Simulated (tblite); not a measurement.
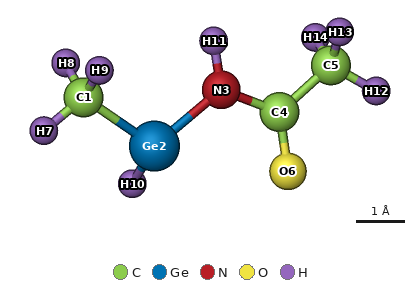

**Figure 1.** The starting structure (ball-and-stick view, seen at a tilt; atoms are numbered from 1 in the order of the input). Sticks mark near contacts.

Geometry relaxation, with input and output: C$_{3}$H$_{8}$GeNO (charge −1)

The run: geometry relaxation of C$_{3}$H$_{8}$GeNO, charge −1. Method and program: GFN2-xTB geometry optimisation, gas phase (tblite 0.8.0).

Input:
```
{"job": {"xc": "GFN2-xTB", "basis": "xTB", "kind": "relax"}, "charge": -1, "multiplicity": 1}
C     -2.785400     0.500100     0.841100
Ge    -1.482600    -0.723000     0.102000
N      0.235100     0.021500     0.265700
C      1.394200    -0.649000    -0.209700
C      2.734500    -0.012900    -0.060800
O      1.293800    -1.789900    -0.748600
H     -3.805500     0.061200     0.747700
H     -2.751500     1.463100     0.283700
H     -2.562500     0.691100     1.912100
H     -1.797600    -0.992700    -1.377900
H      0.310200     0.968700     0.695400
H      3.539700    -0.741600    -0.295000
H      2.866400     0.360900     0.979400
H      2.810400     0.842000    -0.776200
```

The first line tells a small driver script what to run in tblite; the rest is the geometry in Å.

Machine: 1 CPU thread, shared host.

Launched with:
```bash
OMP_NUM_THREADS=1 python <driver script> task.json out
```

Log:
```
step      E/eV     max force
  0    -532.94627    5.792
  1    -533.77519    4.200
  2    -534.23887    3.674
  3    -534.43268    1.925
  4    -534.51895    0.745
  5    -534.54069    0.427
  6    -534.56109    0.426
  7    -534.57326    0.388
  8    -534.58726    0.352
  9    -534.59614    0.376
 10    -534.60710    0.367
 11    -534.61881    0.252
 12    -534.62862    0.242
 13    -534.63644    0.212
 14    -534.64354    0.239
 15    -534.64902    0.236
 16    -534.65294    0.152
 17    -534.65569    0.156
 18    -534.65805    0.141
 19    -534.66050    0.158
 20    -534.66276    0.128
 21    -534.66468    0.102
 22    -534.66648    0.101
 23    -534.66860    0.143
 24    -534.67160    0.165
 25    -534.67573    0.184
 26    -534.68075    0.203
 27    -534.68607    0.186
 28    -534.69126    0.208
 29    -534.69661    0.204
 30    -534.70266    0.218
 31    -534.70894    0.237
 32    -534.71439    0.219
 33    -534.71806    0.118
 34    -534.71995    0.116
 35    -534.72170    0.121
 36    -534.72379    0.115
 37    -534.72574    0.108
 38    -534.72716    0.173
 39    -534.72816    0.097
 40    -534.72916    0.067
 41    -534.73006    0.046
 42    -534.73041    0.055
 43    -534.73088    0.051
 44    -534.73142    0.051
 45    -534.73222    0.072
 46    -534.73311    0.084
 47    -534.73406    0.082
 48    -534.73496    0.057
 49    -534.73573    0.052
 50    -534.73629    0.043
 51    -534.73668    0.044
 52    -534.73695    0.041
 53    -534.73721    0.036
 54    -534.73750    0.042
 55    -534.73783    0.046
 56    -534.73817    0.042
 57    -534.73849    0.038
 58    -534.73873    0.032
 59    -534.73892    0.032
 60    -534.73912    0.037
 61    -534.73940    0.052
 62    -534.73988    0.065
 63    -534.74069    0.080
 64    -534.74193    0.106
 65    -534.74343    0.113
 66    -534.74492    0.091
 67    -534.74572    0.153
 68    -534.74646    0.067
 69    -534.74707    0.055
 70    -534.74829    0.154
 71    -534.74877    0.072
 72    -534.74942    0.064
 73    -534.74998    0.071
 74    -534.75036    0.084
 75    -534.75074    0.064
 76    -534.75113    0.055
 77    -534.75123    0.044
 78    -534.75136    0.030
 79    -534.75153    0.026
 80    -534.75166    0.027
 81    -534.75183    0.036
 82    -534.75203    0.044
 83    -534.75220    0.029
 84    -534.75228    0.028
 85    -534.75232    0.018
 86    -534.75236    0.019
 87    -534.75243    0.020
 88    -534.75249    0.027
 89    -534.75256    0.029
 90    -534.75263    0.023
 91    -534.75272    0.025
 92    -534.75286    0.034
 93    -534.75305    0.037
 94    -534.75326    0.038
 95    -534.75344    0.038
 96    -534.75362    0.035
 97    -534.75383    0.044
 98    -534.75408    0.055
 99    -534.75424    0.071
100    -534.75461    0.071
101    -534.75492    0.058
102    -534.75557    0.060
103    -534.75583    0.043
104    -534.75608    0.036
105    -534.75623    0.033
106    -534.75640    0.040
107    -534.75659    0.049
108    -534.75678    0.045
109    -534.75695    0.043
110    -534.75709    0.025
111    -534.75721    0.020
112    -534.75726    0.025
113    -534.75733    0.021
114    -534.75739    0.019
115    -534.75745    0.015
116    -534.75749    0.018
117    -534.75753    0.017
118    -534.75756    0.016
119    -534.75759    0.017
120    -534.75762    0.016
121    -534.75765    0.018
122    -534.75769    0.023
123    -534.75778    0.041
124    -534.75795    0.056
125    -534.75824    0.058
126    -534.75859    0.053
127    -534.75889    0.080
128    -534.75747    0.159
129    -534.75941    0.049
130    -534.75960    0.043
131    -534.75998    0.035
132    -534.76026    0.038
133    -534.76033    0.027
134    -534.76043    0.023
135    -534.76048    0.015
136    -534.76053    0.012
137    -534.76056    0.012
138    -534.76059    0.015
139    -534.76062    0.015
140    -534.76064    0.013
141    -534.76066    0.011
142    -534.76069    0.012
143    -534.76071    0.011
144    -534.76074    0.011
145    -534.76075    0.012
146    -534.76076    0.012
147    -534.76077    0.012
148    -534.76080    0.007
149    -534.76081    0.008
150    -534.76083    0.009
151    -534.76084    0.008
152    -534.76085    0.007
153    -534.76087    0.007
154    -534.76087    0.006
155    -534.76088    0.006
156    -534.76088    0.005
157    -534.76088    0.005
158    -534.76089    0.005
159    -534.76089    0.003
160    -534.76089    0.003
```

Trajectory as extended XYZ (Å, eV, eV/Å), 12 frames, from step=0 to step=160:
```
14
Properties=species:S:1:pos:R:3:forces:R:3 step=0 energy=-532.94627
C    -2.7854    0.5001    0.8411   -0.8040   2.1180  -0.3570
Ge   -1.4826   -0.7230    0.1020    0.5940  -5.3290   2.1890
N     0.2351    0.0215    0.2657    3.0560   0.5620  -1.4550
C     1.3942   -0.6490   -0.2097   -3.5290  -0.8560   0.0490
C     2.7345   -0.0129   -0.0608    0.7910   0.7920   0.3000
O     1.2938   -1.7899   -0.7486   -0.0260   2.2230   0.9890
H    -3.8055    0.0612    0.7477    0.7740   0.4610   0.1400
H    -2.7515    1.4631    0.2837   -0.5720  -0.0490   0.6550
H    -2.5625    0.6911    1.9121   -0.3110  -0.0160  -0.6790
H    -1.7976   -0.9927   -1.3779   -0.1500   1.2480  -1.3670
H     0.3102    0.9687    0.6954    0.6250  -1.0310  -0.5290
H     3.5397   -0.7416   -0.2950   -0.5650   0.4420   0.1510
H     2.8664    0.3609    0.9794    0.0420  -0.0880  -0.6540
H     2.8104    0.8420   -0.7762    0.0730  -0.4790   0.5670
14
Properties=species:S:1:pos:R:3:forces:R:3 step=14 energy=-534.64354
C    -2.7178    0.4746    0.8301    0.0370  -0.0300   0.0330
Ge   -1.4681   -1.0951    0.2228    0.0540   0.0450  -0.0070
N     0.2470    0.0195    0.2000   -0.1050   0.0210   0.0640
C     1.2992   -0.6491   -0.2038   -0.0130  -0.0480  -0.0800
C     2.6758    0.0314   -0.0504    0.0830  -0.0040   0.0140
O     1.2399   -1.7824   -0.6826    0.0130   0.0960   0.1040
H    -3.7491    0.1052    0.7380    0.1800   0.1560   0.0220
H    -2.6393    1.3926    0.2393   -0.0130  -0.1470   0.1370
H    -2.5704    0.7353    1.8884   -0.0340   0.0000  -0.1800
H    -1.8015   -0.7328   -1.3722   -0.0010   0.0380  -0.0420
H     0.4324    0.9350    0.5904   -0.1440  -0.0420  -0.0320
H     3.4357   -0.7111   -0.2763    0.1290   0.0250  -0.0160
H     2.8247    0.3995    0.9652   -0.0680  -0.0460   0.0350
H     2.7908    0.8768   -0.7301   -0.1180  -0.0630  -0.0530
14
Properties=species:S:1:pos:R:3:forces:R:3 step=29 energy=-534.69661
C    -2.5812    0.4661    0.8393   -0.0410  -0.0110  -0.0210
Ge   -1.5174   -1.1484    0.1119    0.1410  -0.0970  -0.0750
N     0.1725   -0.0881    0.2128    0.0170   0.0220   0.0250
C     1.2690   -0.7139   -0.1360   -0.0550  -0.0410   0.0110
C     2.5993    0.0610   -0.0356    0.0160   0.0570  -0.0050
O     1.2626   -1.8819   -0.5216    0.1820  -0.0480   0.0270
H    -3.6353    0.2096    0.7453   -0.1570   0.1300  -0.0080
H    -2.4077    1.3854    0.2866   -0.0450   0.0790  -0.0320
H    -2.4080    0.6827    1.8952    0.0670  -0.0560   0.0810
H    -1.7729   -0.6221   -1.4844   -0.0560   0.0000   0.0290
H     0.2410    0.8799    0.4870    0.0620   0.0230   0.0100
H     3.4320   -0.5940   -0.2779   -0.0090  -0.0540  -0.0360
H     2.7502    0.4639    0.9641   -0.0860  -0.0440   0.1210
H     2.5954    0.8994   -0.7279   -0.0360   0.0400  -0.1260
14
Properties=species:S:1:pos:R:3:forces:R:3 step=43 energy=-534.73088
C    -2.5385    0.4735    0.8304    0.0080  -0.0170   0.0030
Ge   -1.5782   -1.1780    0.0068   -0.0020   0.0170   0.0070
N     0.1452   -0.1897    0.2008    0.0420  -0.0130  -0.0190
C     1.2799   -0.7850   -0.0806    0.0410   0.0130  -0.0040
C     2.5444    0.1032   -0.0319    0.0050  -0.0010   0.0000
O     1.3800   -1.9798   -0.3511    0.0110   0.0180   0.0130
H    -3.6259    0.3845    0.7860    0.0050  -0.0220  -0.0240
H    -2.2691    1.4093    0.3412   -0.0110   0.0080   0.0290
H    -2.2740    0.5641    1.8879   -0.0160   0.0350   0.0240
H    -1.7967   -0.5602   -1.5714   -0.0230   0.0210  -0.0120
H     0.1905    0.8003    0.3970   -0.0140  -0.0320  -0.0370
H     3.4234   -0.4848   -0.2893   -0.0250  -0.0100   0.0100
H     2.6689    0.5136    0.9706    0.0010   0.0030  -0.0030
H     2.4494    0.9287   -0.7376   -0.0210  -0.0200   0.0130
14
Properties=species:S:1:pos:R:3:forces:R:3 step=58 energy=-534.73873
C    -2.5257    0.4800    0.8514   -0.0040   0.0030   0.0130
Ge   -1.6040   -1.1653   -0.0223    0.0170  -0.0030  -0.0210
N     0.1531   -0.2387    0.1434   -0.0230   0.0140  -0.0180
C     1.3106   -0.8214   -0.0675   -0.0130   0.0270   0.0100
C     2.5421    0.1116   -0.0273    0.0030  -0.0160   0.0090
O     1.4579   -2.0256   -0.2611   -0.0030   0.0030   0.0030
H    -3.6100    0.3903    0.7652   -0.0260   0.0060   0.0020
H    -2.2460    1.4319    0.3999    0.0140  -0.0070  -0.0020
H    -2.2999    0.5470    1.9195    0.0030  -0.0160   0.0250
H    -1.8606   -0.4806   -1.5785    0.0070  -0.0130  -0.0030
H     0.1755    0.7609    0.2781    0.0130   0.0170  -0.0210
H     3.4401   -0.4484   -0.2770    0.0120  -0.0150   0.0050
H     2.6481    0.5303    0.9740    0.0080   0.0110  -0.0160
H     2.4180    0.9275   -0.7389   -0.0080  -0.0100   0.0140
14
Properties=species:S:1:pos:R:3:forces:R:3 step=72 energy=-534.74942
C    -2.5166    0.4438    0.9010    0.0120  -0.0080   0.0200
Ge   -1.6016   -1.1451   -0.0870   -0.0290  -0.0150  -0.0090
N     0.1434   -0.1925   -0.0313    0.0270   0.0100   0.0160
C     1.3048   -0.8037   -0.0332   -0.0040  -0.0410  -0.0350
C     2.5506    0.1093   -0.0109    0.0020  -0.0030  -0.0030
O     1.4445   -2.0256   -0.0336   -0.0040   0.0350   0.0320
H    -3.5995    0.4161    0.7529    0.0620   0.0130  -0.0080
H    -2.1634    1.4228    0.5739   -0.0370  -0.0200  -0.0110
H    -2.3458    0.3834    1.9809   -0.0020  -0.0080  -0.0030
H    -1.9337   -0.4088   -1.6038   -0.0260   0.0070  -0.0190
H     0.1672    0.8153   -0.0566    0.0100   0.0290   0.0170
H     3.4427   -0.4778   -0.2172   -0.0010  -0.0120  -0.0090
H     2.6496    0.5605    0.9764   -0.0150   0.0210   0.0030
H     2.4573    0.9019   -0.7527    0.0030  -0.0080   0.0090
14
Properties=species:S:1:pos:R:3:forces:R:3 step=87 energy=-534.75243
C    -2.4861    0.4135    0.9251   -0.0070   0.0020   0.0020
Ge   -1.6107   -1.1355   -0.1510    0.0000   0.0040  -0.0040
N     0.1385   -0.1788   -0.1250    0.0160  -0.0020   0.0050
C     1.2922   -0.7920   -0.0022   -0.0070  -0.0010   0.0190
C     2.5443    0.1126   -0.0021   -0.0050  -0.0030  -0.0030
O     1.4200   -2.0074    0.1336   -0.0030   0.0090  -0.0110
H    -3.5637    0.4357    0.7528    0.0000  -0.0040   0.0070
H    -2.0947    1.3970    0.6644   -0.0080  -0.0010  -0.0030
H    -2.3399    0.2787    2.0013    0.0070   0.0000   0.0030
H    -2.0051   -0.3377   -1.6350    0.0040   0.0070  -0.0050
H     0.1723    0.8249   -0.2248   -0.0060  -0.0110  -0.0070
H     3.4333   -0.4888   -0.1800   -0.0020   0.0000   0.0110
H     2.6345    0.5958    0.9712    0.0020   0.0030  -0.0090
H     2.4644    0.8814   -0.7695    0.0060  -0.0030  -0.0030
14
Properties=species:S:1:pos:R:3:forces:R:3 step=101 energy=-534.75492
C    -2.4834    0.3804    0.9410    0.0240   0.0040   0.0260
Ge   -1.6193   -1.1142   -0.2176    0.0070   0.0510  -0.0260
N     0.1378   -0.1616   -0.1676   -0.0220  -0.0170   0.0010
C     1.2803   -0.7760    0.0259    0.0080   0.0100  -0.0290
C     2.5478    0.1069    0.0036   -0.0060  -0.0010   0.0020
O     1.3878   -1.9831    0.2327    0.0010  -0.0440   0.0180
H    -3.5676    0.3921    0.8155    0.0040  -0.0040  -0.0040
H    -2.1134    1.3750    0.6935   -0.0180   0.0120  -0.0090
H    -2.2874    0.2172    2.0049   -0.0010  -0.0150   0.0090
H    -2.0217   -0.2228   -1.6614    0.0120  -0.0290   0.0050
H     0.1806    0.8320   -0.3323    0.0070   0.0300   0.0030
H     3.4283   -0.5246   -0.0957    0.0000   0.0100   0.0060
H     2.6172    0.6623    0.9392   -0.0100   0.0040  -0.0040
H     2.5125    0.8159   -0.8229   -0.0070  -0.0110   0.0020
14
Properties=species:S:1:pos:R:3:forces:R:3 step=116 energy=-534.75749
C    -2.4794    0.3527    0.9574    0.0080   0.0000   0.0010
Ge   -1.6175   -1.0691   -0.2903   -0.0150  -0.0090  -0.0050
N     0.1425   -0.1321   -0.2072    0.0030  -0.0010  -0.0010
C     1.2641   -0.7643    0.0448    0.0000   0.0090  -0.0020
C     2.5485    0.0920    0.0085    0.0010   0.0000  -0.0040
O     1.3370   -1.9623    0.3119   -0.0030  -0.0030  -0.0070
H    -3.5687    0.3040    0.8982    0.0010  -0.0010   0.0020
H    -2.1853    1.3746    0.7214    0.0080   0.0050  -0.0010
H    -2.2070    0.1644    1.9998   -0.0050  -0.0010   0.0020
H    -2.0156   -0.1117   -1.6932    0.0030  -0.0040   0.0060
H     0.2153    0.8539   -0.4073   -0.0040  -0.0010  -0.0010
H     3.4232   -0.5549    0.0238   -0.0030   0.0030   0.0130
H     2.5742    0.7448    0.8812    0.0000   0.0010  -0.0040
H     2.5679    0.7074   -0.8902    0.0050   0.0010   0.0010
14
Properties=species:S:1:pos:R:3:forces:R:3 step=130 energy=-534.75960
C    -2.4324    0.3160    0.9884    0.0220  -0.0160  -0.0170
Ge   -1.6411   -1.0426   -0.3708    0.0240  -0.0120   0.0120
N     0.1375   -0.1312   -0.3205   -0.0010  -0.0120   0.0030
C     1.2356   -0.7504    0.0422   -0.0040  -0.0170   0.0190
C     2.5273    0.0964    0.0346    0.0140   0.0190  -0.0140
O     1.2823   -1.9331    0.3781   -0.0080   0.0400  -0.0150
H    -3.5230    0.2908    0.9575   -0.0220   0.0190   0.0030
H    -2.1193    1.3423    0.8041   -0.0060   0.0240  -0.0090
H    -2.1349    0.0612    2.0087    0.0080  -0.0210   0.0140
H    -2.0675   -0.0023   -1.6986   -0.0070   0.0010  -0.0030
H     0.2246    0.8430   -0.5665    0.0150  -0.0020   0.0100
H     3.3894   -0.5399    0.2260   -0.0180   0.0000   0.0010
H     2.4745    0.8637    0.8078   -0.0250  -0.0210  -0.0060
H     2.6462    0.5855   -0.9320    0.0090  -0.0040   0.0020
14
Properties=species:S:1:pos:R:3:forces:R:3 step=145 energy=-534.76075
C    -2.3928    0.2983    1.0019   -0.0020  -0.0030   0.0050
Ge   -1.6479   -1.0379   -0.4048    0.0010   0.0020   0.0030
N     0.1321   -0.1306   -0.3843   -0.0060   0.0030   0.0010
C     1.2150   -0.7438    0.0288    0.0080  -0.0090   0.0000
C     2.5055    0.1038    0.0519    0.0070   0.0060  -0.0070
O     1.2481   -1.9216    0.3814    0.0030   0.0040   0.0000
H    -3.4847    0.3105    0.9901   -0.0020  -0.0020  -0.0100
H    -2.0510    1.3210    0.8463   -0.0010   0.0020   0.0020
H    -2.0883   -0.0014    2.0085    0.0090   0.0020   0.0000
H    -2.1047    0.0279   -1.7014   -0.0040   0.0010  -0.0020
H     0.2295    0.8422   -0.6316   -0.0040   0.0000   0.0000
H     3.3500   -0.5121    0.3542   -0.0110   0.0000   0.0030
H     2.3921    0.9276    0.7568    0.0020  -0.0060  -0.0050
H     2.6964    0.5157   -0.9391    0.0010   0.0000   0.0090
14
Properties=species:S:1:pos:R:3:forces:R:3 step=160 energy=-534.76089
C    -2.3934    0.2983    1.0025    0.0000  -0.0010   0.0000
Ge   -1.6475   -1.0347   -0.4067    0.0010   0.0020   0.0000
N     0.1320   -0.1267   -0.3827   -0.0010   0.0020  -0.0010
C     1.2156   -0.7442    0.0222    0.0000   0.0000   0.0030
C     2.5069    0.1019    0.0537    0.0010  -0.0010  -0.0020
O     1.2491   -1.9258    0.3616    0.0010  -0.0010  -0.0010
H    -3.4855    0.2942    1.0001    0.0000   0.0010   0.0000
H    -2.0684    1.3254    0.8399    0.0000   0.0000  -0.0010
H    -2.0740    0.0072    2.0070    0.0000   0.0000   0.0000
H    -2.1080    0.0332   -1.7018    0.0000  -0.0010   0.0000
H     0.2282    0.8490   -0.6191   -0.0010   0.0000  -0.0010
H     3.3431   -0.5121    0.3813    0.0020  -0.0010   0.0020
H     2.3847    0.9384    0.7415   -0.0020  -0.0010   0.0010
H     2.7167    0.4953   -0.9406    0.0000   0.0010  -0.0020
```

Results in brief:

- outcome: converged
- total energy: −534.7609 eV
- wall time: 1.7 s
- peak memory: 0.18 GiB

Hardware: one thread of AMD EPYC. The machine was shared with other jobs.
